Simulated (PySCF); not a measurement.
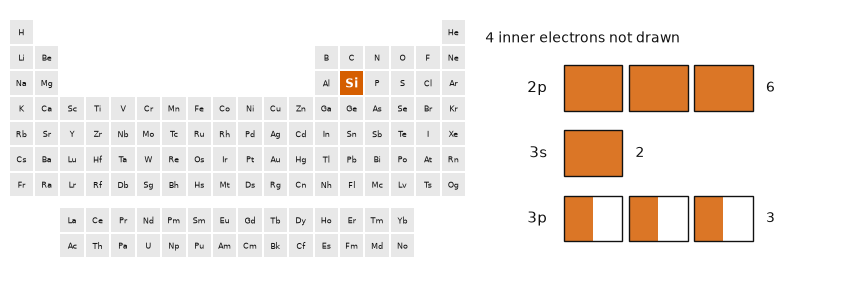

Fig. 1: Left, the place of silicon in the periodic table; right, the outer shells of the nominal configuration: a box for each of the 2l + 1 orbitals, shaded by the share of the shell that is filled, with the electron count at the right.

**Si⁻: atomic calculation**

System: Si⁻, configuration 1s2 2s2 2p6 3s2 3p3, multiplicity 4.
Method: unrestricted TPSS, aug-cc-pVQZ-DK, spin-free X2C-1e, Gaussian nucleus (PySCF).

## The input
```python
from pyscf import gto, scf, dft, mp, cc
import basis_set_exchange as bse
mol = gto.M(atom="Si 0 0 0", charge=-1, spin=3, symmetry="D2h",
            basis=gto.basis.parse(bse.get_basis("aug-cc-pVQZ-DK", elements=["Si"], fmt="nwchem")),
            nucmod="G")
mf = dft.UKS(mol, xc="TPSS").sfx2c1e()
mf.irrep_nelec = {'Ag': (3, 3), 'B1u': (2, 1), 'B2u': (2, 1), 'B3u': (2, 1)}
mf.kernel()
```

The script is an equivalent of what the driver set up; the driver started from orbitals of its own, so the log can be shorter than this script's would be, and it computed the properties (radii, ⟨L²⟩, response) afterwards. It held the occupations shell by shell, which the script's counts by irreducible representation don't always enforce.

## Output (extracts)
```
damping factor = 0
level_shift factor = 0
DIIS = <class 'pyscf.scf.diis.CDIIS'>
diis_start_cycle = 1
diis_space = 10
diis_damp = 0
SCF conv_tol = 1e-09
SCF conv_tol_grad = None
number electrons alpha = 9  beta = 6
XC functionals = TPSS
    J. Tao, J. P. Perdew, V. N. Staroverov, and G. E. Scuseria.,  Phys. Rev. Lett. 91, 146401 (2003)
    J. P. Perdew, J. Tao, V. N. Staroverov, and G. E. Scuseria.,  J. Chem. Phys. 120, 6898 (2004)
    J. Tao, J. P. Perdew, V. N. Staroverov, and G. E. Scuseria.,  Phys. Rev. Lett. 91, 146401 (2003)
    J. P. Perdew, J. Tao, V. N. Staroverov, and G. E. Scuseria.,  J. Chem. Phys. 120, 6898 (2004)
cycle= 1 E= -290.05611945197  delta_E= -0.00415  |g|= 0.0258  |ddm|= 1.89
cycle= 2 E= -290.056201379206  delta_E= -8.19e-05  |g|= 0.00712  |ddm|= 0.418
cycle= 3 E= -290.056219340458  delta_E= -1.8e-05  |g|= 0.00516  |ddm|= 0.0787
cycle= 4 E= -290.056256004856  delta_E= -3.67e-05  |g|= 0.000149  |ddm|= 0.0181
cycle= 5 E= -290.056256016048  delta_E= -1.12e-08  |g|= 3.83e-05  |ddm|= 0.00155
cycle= 6 E= -290.056256018584  delta_E= -2.54e-09  |g|= 2.82e-07  |ddm|= 0.000164
cycle= 7 E= -290.056256018584  delta_E= 5.68e-14  |g|= 3.65e-08  |ddm|= 2.21e-06
converged SCF energy = -290.056256018584  <S^2> = 3.7515128  2S+1 = 4.0007563
```

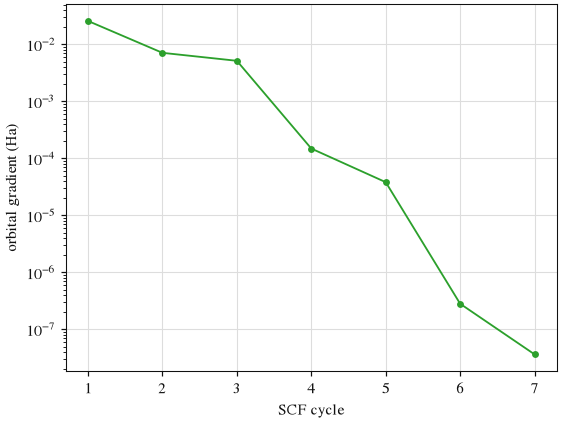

Fig. 2: Convergence: orbital gradient against the SCF cycle. The residual falls at every step. It goes from 0.026 to 3.7×10⁻⁸ in 7 steps.

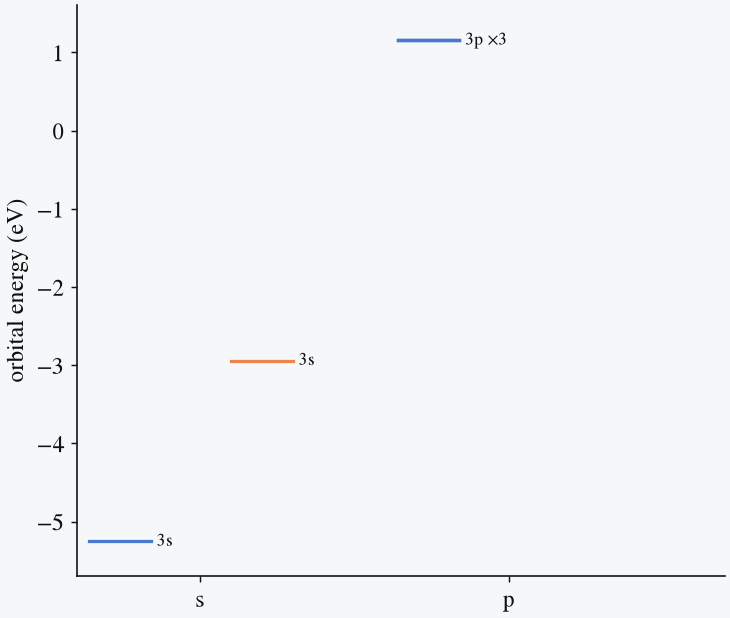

Fig. 3: Orbital energies of the mean field, from the top down to −5.25 eV, by angular momentum, α spin at the left of each column and β at the right; ×n counts the orbitals under one label. The highest filled orbital is 3p α at 1.15 eV, the lowest empty one p β at 2.78 eV. A filled level above zero isn't a property of the atom (see the remarks).

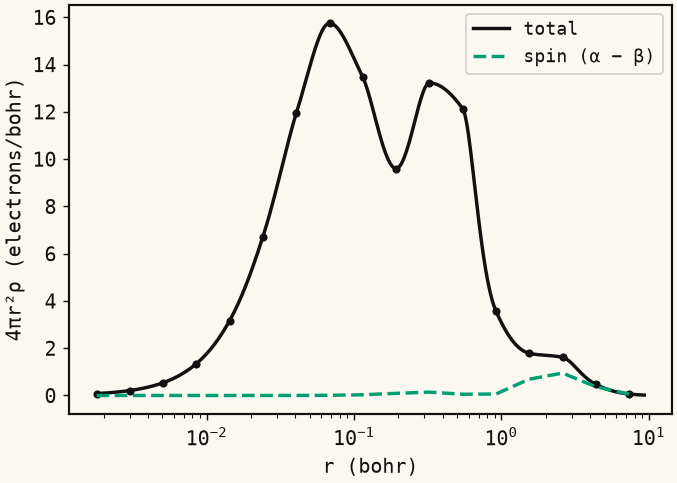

Fig. 4: Spherically averaged radial density 4πr²ρ of the mean field and its spin part; markers are the stored points, which are sparse, and the line is a monotone interpolation between them. The largest stored value is 15.8 electrons/bohr at r = 0.068 bohr. Root-mean-square radii of the shells: 1s 0.129, 2p 0.604, 2s 0.619, 3s 2.48, 3p 3.70 bohr. That of 3p is set by the basis, since the level lies above zero.

## Key numbers

```
      quantity                                        value
       outcome  converged; a filled orbital lies above zero
  total energy                          −290.056256 hartree
          ⟨S²⟩                                        3.752
SCF iterations                                            7
      hardware                    1 CPU thread, shared host
      CPU time                      2.1 s (integrals apart)
```

## Remarks

The highest filled orbital (3p, 1.15 eV) lies above zero. That is common for anions, where the functional's self-interaction leaves the outer electrons unbound; only the finite basis holds them, so such levels depend on it.
